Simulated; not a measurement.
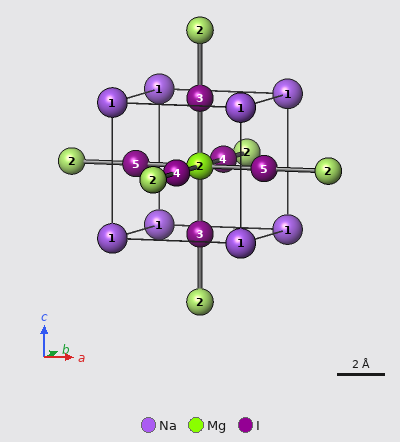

Figure 1. The structure (ball-and-stick view of the cell of the calculation, seen slightly off an axis; neighbours outside the cell are drawn fainter; atoms are numbered from 1 in the order of the input).

**NaMgI3: elastic-constant calculation (part 1 of 2)**

NaMgI3 (Pm-3m, 5 atoms in the cell), computed with DFT PBEsol, scalar-relativistic, plane waves, PAW, no spin polarisation.

It belongs to a series of runs on one base structure; here: elastic constants, atoms relaxed. Figures and captions count atoms from 1; the log counts them from 0 in places.

**Input**
```yaml
crystal:
  lattice:
    - [5.815, 0.0, 0.0]
    - [0.0, 5.815, 0.0]
    - [0.0, 0.0, 5.815]
  atoms:
    - { symbol: Na, position: [0.0, 0.0, 0.0] }
    - { symbol: Mg, position: [0.5, 0.5, 0.5] }
    - { symbol: I, position: [0.5, 0.5, 0.0] }
    - { symbol: I, position: [0.5, 0.0, 0.5] }
    - { symbol: I, position: [0.0, 0.5, 0.5] }
basis:
  ecutwfc: 420
kpoints:
  mp_grid: { grid: [6, 6, 6] }
hamiltonian:
  xc: pbesol
scf:
  occupations: { method: fixed }
output:
  forces: true
  stress: true
  eigenvalues: true
elastic:
  mode: relaxed_ion
  stencil: two_point
```

Run as:
```bash
dft run input.yaml --threads 1 --pin off --max-ram 1228MiB --backend cpu --events-out ev --progress --plain --runs-dir out
```

**What the program printed**
```
Engine: dft, aarch64-unknown-linux-gnu
Pseudopotentials: kind: paw
Pseudopotential: Na, paw, valence charge 9, recommended cutoff 420 eV (normal), Na.paw
Pseudopotential: Mg, paw, valence charge 10, recommended cutoff 420 eV (normal), Mg.paw
Pseudopotential: I, paw, valence charge 17, recommended cutoff 420 eV (normal), I.paw
Functional definition: PBEsol
  exchange = pbesol_x
  correlation = pbesol_c
Crystal: 5 atoms, lattice volume = 196.630 Å³
Basis set: ecut = 420 eV, 3887 PW (Γ), exchange–correlation on 80×80×80 points (8 copies of the dense FFT grid, shifted against one another)
Bands: 42, of which v1, the nominal top of the filled ones, is band 35 counted from 1 (34 counted from 0)
Symmetry: 48 space group operations
Space group: Pm-3m (ITA 221), of the structure as read, at distance tolerance 5.8e-5 Å
k-points: 20 of 216
Non-local potential: Na, projectors of the file, l = 0: 3, l = 1: 2, l = 2: 1
Non-local potential: Mg, projectors of the file, l = 0: 3, l = 1: 2, l = 2: 1
Non-local potential: I, projectors of the file, l = 0: 2, l = 1: 2, l = 2: 2, l = 3: 2
PAW form: soft (Blöchl's): semilocal exchange-correlation on the pseudo side does not see the compensation charge
PAW frozen core: Na, regenerated for the run's functional, and the local potential with it (the file was generated under x = pbe(κ = 0.804, μ = 0.2195149727645171), c = pbe(β = 0.06672455060314922))
PAW frozen core: Mg, regenerated for the run's functional, and the local potential with it (the file was generated under x = pbe(κ = 0.804, μ = 0.2195149727645171), c = pbe(β = 0.06672455060314922))
PAW frozen core: I, regenerated for the run's functional, and the local potential with it (the file was generated under x = pbe(κ = 0.804, μ = 0.2195149727645171), c = pbe(β = 0.06672455060314922))
PAW one-centre angular grid: Na, 110 points (default); XC on 64 Gauss nodes
PAW one-centre angular grid: Mg, 110 points (default); XC on 64 Gauss nodes
PAW one-centre angular grid: I, 590 points (default); XC on 64 Gauss nodes
Initial density: superposition of atomic densities (neutral atoms: chi_scale 0, normalization atom), corrected by the library's trained network
Initial wavefunctions: pseudopotential atomic-orbital guess
Functional: x = pbesol(κ = 0.804, μ = 0.12345679012345678), c = pbesol(β = 0.046)
SCF iter   1: F=—  HF=-25689.463584 eV  |F-HF|=—  |Δ(HF+E_count)|=         —  Δρ=2.04e-3  dr2=8.46e-3  ethr=1.77e-3  ⟨swp⟩=5.8  Hψ=2954  notcnv=0  defer=92
preconditioner: auto → Resta (q_TF=auto, 2.297 Å⁻¹)  ε∞=3.0  [insulator: Δε(μ)=1.128 eV  Ē_g=9.258 eV  n_scr=32 (ndim 8)  ℏωp=13.0 eV  f_vac=0.215  ε∞_Penn≈3.0]
SCF iter   2: F=—  HF=-25689.461506 eV  |F-HF|=—  |Δ(HF+E_count)|=   2.08e-3  Δρ=1.02e-3  dr2=2.58e-3  ethr=1.21e-5  ⟨swp⟩=3.6  Hψ=1807  notcnv=0  defer=99
SCF iter   3: F=—  HF=-25689.462049 eV  |F-HF|=—  |Δ(HF+E_count)|=   5.43e-4  Δρ=2.31e-4  dr2=1.62e-4  ethr=3.69e-6  ⟨swp⟩=2.0  Hψ=1084  notcnv=0  defer=96
SCF iter   4: F=—  HF=-25689.462144 eV  |F-HF|=—  |Δ(HF+E_count)|=   9.53e-5  Δρ=7.64e-5  dr2=3.47e-5  ethr=2.32e-7  ⟨swp⟩=2.0  Hψ=1489  notcnv=0  defer=95
SCF iter   5: F=—  HF=-25689.462210 eV  |F-HF|=—  |Δ(HF+E_count)|=   6.63e-5  Δρ=3.30e-5  dr2=4.09e-6  ethr=4.95e-8  ⟨swp⟩=2.0  Hψ=1113  notcnv=0  defer=94
SCF iter   6: F=—  HF=-25689.462214 eV  |F-HF|=—  |Δ(HF+E_count)|=   3.52e-6  Δρ=9.05e-6  dr2=3.02e-7  ethr=5.85e-9  ⟨swp⟩=2.0  Hψ=1481  notcnv=0  defer=89
SCF iter   7: F=—  HF=-25689.462214 eV  |F-HF|=—  |Δ(HF+E_count)|=   3.58e-8  Δρ=2.55e-6  dr2=1.28e-8  ethr=4.31e-10  ⟨swp⟩=2.0  Hψ=1477  notcnv=0  defer=90
SCF iter   8: F=—  HF=-25689.462214 eV  |F-HF|=—  |Δ(HF+E_count)|=   8.03e-9  Δρ=7.00e-7  dr2=1.16e-9  ethr=1.83e-11  ⟨swp⟩=2.0  Hψ=1491  notcnv=0  defer=90
SCF iter   9: F=—  HF=-25689.462214 eV  |F-HF|=—  |Δ(HF+E_count)|=  5.17e-10  Δρ=2.43e-7  dr2=1.09e-10  ethr=1.66e-12  ⟨swp⟩=2.0  Hψ=1497  notcnv=0  defer=90
SCF iter  10: F=—  HF=-25689.462214 eV  |F-HF|=—  |Δ(HF+E_count)|=    0.00e0  Δρ=4.43e-8  dr2=3.65e-12  ethr=1.56e-13 (applied; sched 1.00e-12)  ⟨swp⟩=2.0  Hψ=1497  notcnv=0  defer=90
SCF iter  11: F=—  HF=-25689.462214 eV  |F-HF|=—  |Δ(HF+E_count)|=  7.28e-12  Δρ=1.13e-8  dr2=4.07e-13  ethr=5.21e-15 (applied; sched 1.00e-12)  ⟨swp⟩=2.0  Hψ=1476  notcnv=0  defer=90
SCF iter  12: F=-25689.462214 eV  HF=-25689.462214 eV  |F-HF|=0.00e0  |Δ(HF+E_count)|=    0.00e0  Δρ=2.80e-9  dr2=2.74e-14  ethr=1.00e-12  ⟨swp⟩=15.3  Hψ=4702  notcnv=0
SCF 1 converged in 12 iterations: F = -25689.462214 eV  dr2 = 2.74e-14
  greatest PAW one-centre occupation: 1.000 electrons in one spin orbital (limit 2), on the Mg atom at site 1 (counted from 0), in its partial waves of l = 0
Crystal: 5 atoms, lattice volume = 196.236 Å³
Symmetry: 16 space group operations
k-points: 40 of 216
Initial density: handed on by an earlier stage of this run
Initial wavefunctions: those handed on with the density
iter 1 solved again at ethr=3.12e-8 eV; its pass at ethr=3.10e-3 eV (dr2=2.18e-5 eV) is discarded
SCF iter   1: F=—  HF=-25689.464371 eV  |F-HF|=—  |Δ(HF+E_count)|=         —  Δρ=7.82e-5  dr2=1.95e-5  ethr=3.12e-8  ⟨swp⟩=3.0  Hψ=7738  notcnv=0  defer=176
preconditioner: auto → Resta (q_TF=auto, 2.298 Å⁻¹)  ε∞=3.0  [insulator: Δε(μ)=1.144 eV  Ē_g=9.251 eV  n_scr=32 (ndim 8)  ℏωp=13.0 eV  f_vac=0.211  ε∞_Penn≈3.0]
SCF iter   2: F=—  HF=-25689.464424 eV  |F-HF|=—  |Δ(HF+E_count)|=   5.29e-5  Δρ=4.22e-5  dr2=5.83e-6  ethr=2.78e-8  ⟨swp⟩=2.0  Hψ=2004  notcnv=0  defer=84
SCF iter   3: F=—  HF=-25689.464417 eV  |F-HF|=—  |Δ(HF+E_count)|=   7.18e-6  Δρ=8.41e-6  dr2=2.70e-7  ethr=8.32e-9  ⟨swp⟩=2.0  Hψ=2014  notcnv=0  defer=79
SCF iter   4: F=—  HF=-25689.464417 eV  |F-HF|=—  |Δ(HF+E_count)|=   5.52e-8  Δρ=3.29e-6  dr2=2.71e-8  ethr=3.86e-10  ⟨swp⟩=2.0  Hψ=2785  notcnv=0  defer=79
SCF iter   5: F=—  HF=-25689.464417 eV  |F-HF|=—  |Δ(HF+E_count)|=   1.41e-9  Δρ=7.47e-7  dr2=1.13e-9  ethr=3.87e-11  ⟨swp⟩=2.0  Hψ=2955  notcnv=0  defer=79
SCF iter   6: F=—  HF=-25689.464417 eV  |F-HF|=—  |Δ(HF+E_count)|=  7.02e-10  Δρ=2.57e-7  dr2=1.28e-10  ethr=1.61e-12  ⟨swp⟩=2.0  Hψ=2997  notcnv=0  defer=79
SCF iter   7: F=—  HF=-25689.464417 eV  |F-HF|=—  |Δ(HF+E_count)|=  1.64e-10  Δρ=4.90e-8  dr2=8.14e-12  ethr=1.82e-13 (applied; sched 1.00e-12)  ⟨swp⟩=2.0  Hψ=3002  notcnv=0  defer=79
SCF iter   8: F=—  HF=-25689.464417 eV  |F-HF|=—  |Δ(HF+E_count)|=  7.28e-12  Δρ=1.46e-8  dr2=7.43e-13  ethr=1.16e-14 (applied; sched 1.00e-12)  ⟨swp⟩=2.0  Hψ=2923  notcnv=0  defer=79
SCF iter   9: F=-25689.464417 eV  HF=-25689.464417 eV  |F-HF|=3.64e-12  |Δ(HF+E_count)|=  7.28e-12  Δρ=5.48e-9  dr2=7.18e-14  ethr=1.00e-12  ⟨swp⟩=5.0  Hψ=5628  notcnv=0
SCF 2 converged in 9 iterations: F = -25689.464417 eV  dr2 = 7.18e-14
Crystal: 5 atoms, lattice volume = 197.023 Å³
iter 1 solved again at ethr=5.66e-10 eV; its pass at ethr=3.10e-3 eV (dr2=3.96e-7 eV) is discarded
SCF iter   1: F=—  HF=-25689.459216 eV  |F-HF|=—  |Δ(HF+E_count)|=         —  Δρ=9.33e-5  dr2=3.96e-7  ethr=5.66e-10  ⟨swp⟩=2.1  Hψ=6055  notcnv=0  defer=78
preconditioner: auto → Resta (q_TF=auto, 2.296 Å⁻¹)  ε∞=3.0  [insulator: Δε(μ)=1.142 eV  Ē_g=9.241 eV  n_scr=32 (ndim 8)  ℏωp=13.0 eV  f_vac=0.213  ε∞_Penn≈3.0]
SCF iter   2: F=—  HF=-25689.459736 eV  |F-HF|=—  |Δ(HF+E_count)|=   5.19e-4  Δρ=4.70e-5  dr2=9.17e-8  ethr=5.65e-10  ⟨swp⟩=2.0  Hψ=3066  notcnv=0  defer=111
SCF iter   3: F=—  HF=-25689.459864 eV  |F-HF|=—  |Δ(HF+E_count)|=   1.28e-4  Δρ=4.55e-6  dr2=2.15e-9  ethr=1.31e-10  ⟨swp⟩=2.0  Hψ=2962  notcnv=0  defer=120
SCF iter   4: F=—  HF=-25689.459865 eV  |F-HF|=—  |Δ(HF+E_count)|=   1.15e-6  Δρ=4.02e-7  dr2=3.00e-10  ethr=3.07e-12  ⟨swp⟩=2.0  Hψ=3000  notcnv=0  defer=120
SCF iter   5: F=—  HF=-25689.459865 eV  |F-HF|=—  |Δ(HF+E_count)|=   5.54e-9  Δρ=1.01e-7  dr2=6.67e-11  ethr=4.29e-13 (applied; sched 1.00e-12)  ⟨swp⟩=2.0  Hψ=2193  notcnv=0  defer=120
SCF iter   6: F=—  HF=-25689.459865 eV  |F-HF|=—  |Δ(HF+E_count)|=  1.09e-10  Δρ=4.28e-8  dr2=5.57e-12  ethr=9.53e-14 (applied; sched 1.00e-12)  ⟨swp⟩=2.0  Hψ=2202  notcnv=0  defer=120
SCF iter   7: F=—  HF=-25689.459865 eV  |F-HF|=—  |Δ(HF+E_count)|=  3.64e-12  Δρ=1.69e-8  dr2=5.90e-13  ethr=7.95e-15 (applied; sched 1.00e-12)  ⟨swp⟩=2.0  Hψ=2962  notcnv=0  defer=120
SCF iter   8: F=-25689.459865 eV  HF=-25689.459865 eV  |F-HF|=0.00e0  |Δ(HF+E_count)|=  3.64e-12  Δρ=4.19e-9  dr2=4.27e-14  ethr=1.00e-12  ⟨swp⟩=4.8  Hψ=6140  notcnv=0
SCF 3 converged in 8 iterations: F = -25689.459865 eV  dr2 = 4.27e-14
Symmetry: 8 space group operations
k-points: 52 of 216
iter 1 solved again at ethr=5.91e-9 eV; its pass at ethr=3.10e-3 eV (dr2=4.13e-6 eV) is discarded
SCF iter   1: F=—  HF=-25689.462128 eV  |F-HF|=—  |Δ(HF+E_count)|=         —  Δρ=4.24e-5  dr2=1.61e-6  ethr=5.91e-9  ⟨swp⟩=3.0  Hψ=10036  notcnv=0  defer=136
preconditioner: auto → Resta (q_TF=auto, 2.297 Å⁻¹)  ε∞=3.0  [insulator: Δε(μ)=1.147 eV  Ē_g=9.247 eV  n_scr=32 (ndim 8)  ℏωp=13.0 eV  f_vac=0.212  ε∞_Penn≈3.0]
SCF iter   2: F=—  HF=-25689.462196 eV  |F-HF|=—  |Δ(HF+E_count)|=   6.74e-5  Δρ=2.38e-5  dr2=6.12e-7  ethr=2.30e-9  ⟨swp⟩=2.0  Hψ=3843  notcnv=0  defer=138
SCF iter   3: F=—  HF=-25689.462199 eV  |F-HF|=—  |Δ(HF+E_count)|=   3.19e-6  Δρ=2.72e-6  dr2=9.53e-9  ethr=8.74e-10  ⟨swp⟩=2.0  Hψ=2632  notcnv=0  defer=138
SCF iter   4: F=—  HF=-25689.462199 eV  |F-HF|=—  |Δ(HF+E_count)|=   4.67e-8  Δρ=8.09e-7  dr2=9.54e-10  ethr=1.36e-11  ⟨swp⟩=2.0  Hψ=3892  notcnv=0  defer=138
SCF iter   5: F=—  HF=-25689.462199 eV  |F-HF|=—  |Δ(HF+E_count)|=   1.81e-9  Δρ=1.81e-7  dr2=4.34e-11  ethr=1.36e-12  ⟨swp⟩=2.0  Hψ=3896  notcnv=0  defer=138
SCF iter   6: F=—  HF=-25689.462199 eV  |F-HF|=—  |Δ(HF+E_count)|=  1.60e-10  Δρ=6.54e-8  dr2=6.56e-12  ethr=6.20e-14 (applied; sched 1.00e-12)  ⟨swp⟩=2.0  Hψ=3902  notcnv=0  defer=138
SCF iter   7: F=—  HF=-25689.462199 eV  |F-HF|=—  |Δ(HF+E_count)|=  2.91e-11  Δρ=2.22e-8  dr2=6.63e-13  ethr=9.37e-15 (applied; sched 1.00e-12)  ⟨swp⟩=2.0  Hψ=3848  notcnv=0  defer=138
SCF iter   8: F=-25689.462199 eV  HF=-25689.462199 eV  |F-HF|=3.64e-12  |Δ(HF+E_count)|=  3.64e-12  Δρ=5.44e-9  dr2=6.12e-14  ethr=1.00e-12  ⟨swp⟩=5.0  Hψ=8229  notcnv=0
SCF 4 converged in 8 iterations: F = -25689.462199 eV  dr2 = 6.12e-14
iter 1 solved again at ethr=1.99e-11 eV; its pass at ethr=3.10e-3 eV (dr2=1.40e-8 eV) is discarded
```

Time and hardware: the PBEsol elastic-constant run behind this (5 atoms in its input) took 3 min (wall time) on one thread (processor not recorded). The program was a development build.
